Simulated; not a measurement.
# Single-point calculation, with input and output: ThTe

ThTe (Pm-3m, 2 atoms in the cell), computed with DFT PBEsol, scalar-relativistic, plane waves, PAW, no spin polarisation.

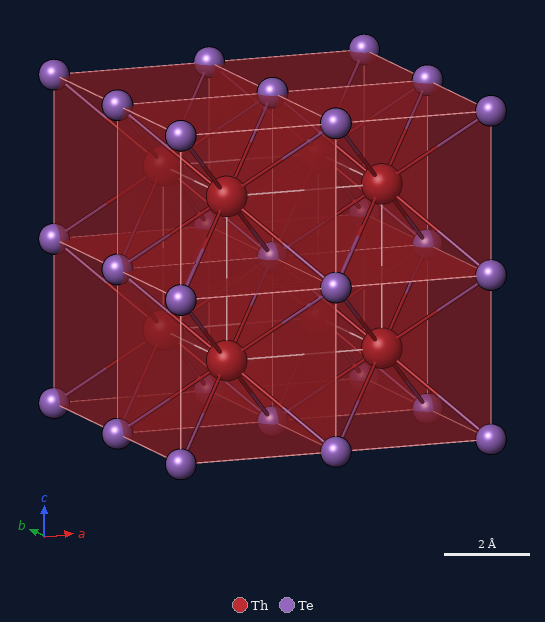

The input geometry (polyhedral view of the cell of the calculation, seen slightly off an axis; polyhedra are completed across the faces of the cell).

### The input
```yaml
crystal:
  lattice:
    - [3.9439504717, 0.0, 0.0]
    - [0.0, 3.9439504717, 0.0]
    - [0.0, 0.0, 3.9439504717]
  atoms:
    - { symbol: Th, position: [0.0, 0.0, 0.0] }
    - { symbol: Te, position: [0.5, 0.5, 0.5] }
basis:
  ecutwfc: 420
  ecutrho_ratio: 4
kpoints:
  mp_grid: { grid: [6, 6, 6] }
hamiltonian:
  xc: pbesol
scf:
  occupations: { method: gaussian, width: 0.05 }
output:
  forces: true
  stress: true
  eigenvalues: true
```

Machine: 8 threads of Arm Neoverse V2, 24 GiB of memory available, shared host.

Run as:
```bash
dft run input.yaml --threads 8 --pin off --max-ram 12288MiB --backend cpu --events-out ev --progress --plain --runs-dir out
```

### Output
```
Engine: dft, aarch64-unknown-linux-gnu
Pseudopotentials: kind: paw
Pseudopotential: Th, paw, valence charge 12, recommended cutoff 420 eV (normal), Th.paw
Pseudopotential: Te, paw, valence charge 16, recommended cutoff 420 eV (normal), Te.paw
Functional definition: PBEsol
  exchange = pbesol_x
  correlation = pbesol_c
Crystal: 2 atoms, lattice volume = 61.347 Å³
Basis set: ecut = 420 eV, 1213 PW (Γ), exchange–correlation on 54×54×54 points (8 copies of the dense FFT grid, shifted against one another)
Bands: 18, of which v1, the nominal top of the filled ones, is band 14 counted from 1 (13 counted from 0)
Symmetry: 48 space group operations
Space group: Pm-3m (ITA 221), of the structure as read, at distance tolerance 3.9e-5 Å
k-points: 20 of 216
Non-local potential: Th, projectors of the file, l = 0: 3, l = 1: 2, l = 2: 2, l = 3: 3
Non-local potential: Te, projectors of the file, l = 0: 2, l = 1: 2, l = 2: 2, l = 3: 2
PAW form: soft (Blöchl's): semilocal exchange-correlation on the pseudo side does not see the compensation charge
PAW frozen core: Th, regenerated for the run's functional, and the local potential with it (the file was generated under x = pbe(κ = 0.804, μ = 0.2195149727645171), c = pbe(β = 0.06672455060314922))
PAW frozen core: Te, regenerated for the run's functional, and the local potential with it (the file was generated under x = pbe(κ = 0.804, μ = 0.2195149727645171), c = pbe(β = 0.06672455060314922))
PAW one-centre angular grid: Th, 590 points (default); XC on 64 Gauss nodes
PAW one-centre angular grid: Te, 590 points (default); XC on 64 Gauss nodes
Initial density: superposition of atomic densities (neutral atoms: chi_scale 0, normalization atom), corrected by the library's trained network
Initial wavefunctions: pseudopotential atomic-orbital guess
Functional: x = pbesol(κ = 0.804, μ = 0.12345679012345678), c = pbesol(β = 0.046)
SCF iter   1: F=—  HF=-19959.811562 eV  |F-HF|=—  |Δ(HF+E_count)|=         —  Δρ=6.18e-3  dr2=2.48e-2  ethr=1.77e-3  ⟨swp⟩=5.5  Hψ=1631  notcnv=0
preconditioner: auto → Resta (q_TF=auto, 2.394 Å⁻¹)  ε∞=4.1  [insulator: Δε(μ)=0.475 eV  Ē_g=10.845 eV  σ=0.050 eV  W_gap=1.00  n_scr=18 (ndim 8)  ℏωp=19.0 eV  f_vac=0.000  D(μ)=0.00/eV (n_scr^D=0)  ε∞_Penn≈4.1]
SCF iter   2: F=—  HF=-19959.805049 eV  |F-HF|=—  |Δ(HF+E_count)|=   6.51e-3  Δρ=3.27e-3  dr2=6.45e-3  ethr=8.84e-5  ⟨swp⟩=2.8  Hψ=815  notcnv=0  defer=3
SCF iter   3: F=—  HF=-19959.803364 eV  |F-HF|=—  |Δ(HF+E_count)|=   1.68e-3  Δρ=5.27e-4  dr2=1.57e-4  ethr=2.30e-5  ⟨swp⟩=2.5  Hψ=660  notcnv=0  defer=3
SCF iter   4: F=—  HF=-19959.803343 eV  |F-HF|=—  |Δ(HF+E_count)|=   2.11e-5  Δρ=1.63e-4  dr2=2.28e-5  ethr=5.59e-7  ⟨swp⟩=2.0  Hψ=610  notcnv=0  defer=3
SCF iter   5: F=—  HF=-19959.803351 eV  |F-HF|=—  |Δ(HF+E_count)|=   8.38e-6  Δρ=4.32e-5  dr2=6.01e-7  ethr=8.14e-8  ⟨swp⟩=2.0  Hψ=616  notcnv=0  defer=3
SCF iter   6: F=-19959.803351 eV  HF=-19959.803351 eV  |F-HF|=8.04e-8  |Δ(HF+E_count)|=   1.03e-7  Δρ=1.10e-5  dr2=4.67e-8  ethr=3.57e-10  ⟨swp⟩=7.9  Hψ=1970  notcnv=0
SCF 1 converged in 6 iterations: F = -19959.803351 eV  dr2 = 4.67e-8
  greatest PAW one-centre occupation: 0.998 electrons in one spin orbital (limit 2), on the Te atom at site 1 (counted from 0), in its partial waves of l = 2
SCF converged after 6 iterations
Free energy (F): -19959.803351 eV
Harris-Foulkes:  -19959.803351 eV  (|F-HF|=8.04e-8)
Internal energy: -19959.803351 eV  (E = F + TS)
E sigma→0 (E₀):  -19959.803351 eV
Fermi energy:    13.967672 eV
--- Per-component energies (eV) ---
  E_band       = -219.458164
  E_kinetic    = 403.812668
  E_local      = -1462.187048  (includes V_loc(G=0)·N_el)
  E_nonlocal   = -149.330934
  E_hartree    = 849.362770
  E_xc         = -509.214498
  E_vxc        = -281.983283  (∫ρ·V_xc dr)
  E_paw        = -16458.761327  (= ΣΔE_a)
  E_vpaw       = -428.485345  (= ΣTr[D̂ρ^β])
  E_aug_tail   = -0.000167  (compensation charges beyond the density's cutoff)
  E_ewald      = -2633.996959
  E_core_change = 0.512144  (= ΣΔE_core)
  E_smearing   = -0.000000  (= −TS)
  E_closure    = -0.000000  (closes the sum)
  Σ components = -19959.803351   (vs F -19959.803351, Δ=0.00e0)
--- Forces (eV/Å), atoms counted from 1 ---
  atom   1  Th     0.00000000    -0.00000000     0.00000000
  atom   2  Te     0.00000000     0.00000000     0.00000000
  max |Σ_I F_I| component: 3.26e-29 eV/Å
--- Stress (GPa, compression-positive) ---
       -8.529567      -0.000000       0.000000
        0.000000      -8.529567       0.000000
        0.000000       0.000000      -8.529567
  P = ⅓ Tr σ = -8.5296 GPa (-85.296 kbar)
--- Band table (eV; the first three rows and the last of 20) ---
  k-point 0: bands = ["-26.3985", "-23.3796", "-23.3796", "-23.3796", "-23.3757", "-23.3757", "-3.9932", "-3.9932", "-3.9932", "1.2431", "11.9953", "11.9953", "11.9953", "12.1754", "12.1754", "14.8185", "15.1580", "15.1580"]
  k-point 1: bands = ["-26.3929", "-23.3800", "-23.3800", "-23.3796", "-23.3757", "-23.3745", "-4.1916", "-3.9744", "-3.9744", "1.5369", "10.3370", "11.8099", "11.8099", "12.3301", "13.1373", "15.0138", "15.1389", "15.1389"]
  k-point 2: bands = ["-26.3816", "-23.3807", "-23.3807", "-23.3795", "-23.3757", "-23.3720", "-4.5472", "-3.9364", "-3.9364", "2.1616", "8.5756", "11.4409", "11.4409", "12.7332", "14.4825", "14.6143", "15.1555", "15.1555"]
  k-point 19: bands = ["-26.3330", "-23.3824", "-23.3824", "-23.3824", "-23.3680", "-23.3680", "-4.3934", "-4.3934", "-4.3934", "2.8950", "8.5881", "8.5881", "8.5881", "15.2159", "15.2159", "15.2159", "15.7187", "15.7235"]
```

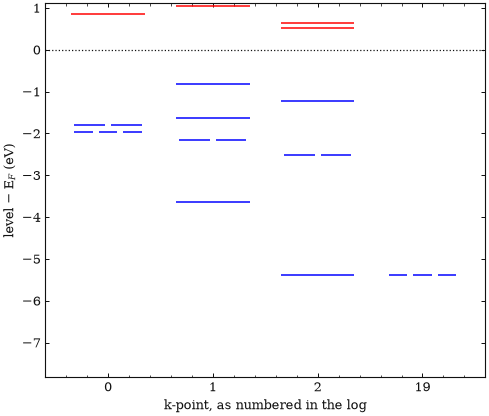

Kohn–Sham levels near the Fermi level (dotted) at the few k-points that the log prints; levels within 0.02 eV of each other stand side by side. The system is metallic on the full mesh.

### Summary

```tsv
quantity	value
outcome	converged
space group (tolerance 0.01 Å)	Pm-3m (221)
electrons treated	28
free energy	−19959.8034 eV
Fermi energy	13.968 eV
gap on the k-point mesh	none (metallic)
pressure	−8.53 GPa
largest force (length of the vector)	under 0.001 eV/Å
peak memory	0.4 GiB
```

### Notes

Spin–orbit coupling is left out, which matters for Th. The cell is under a tension of 8.5 GPa at this level, so it is not at its equilibrium volume.

Time and hardware: the PBEsol single point behind this (2 atoms in its input) took 0.45 s of wall time on 8 threads of Arm Neoverse V2. The machine was shared, so the time is rough. The program was a development build.
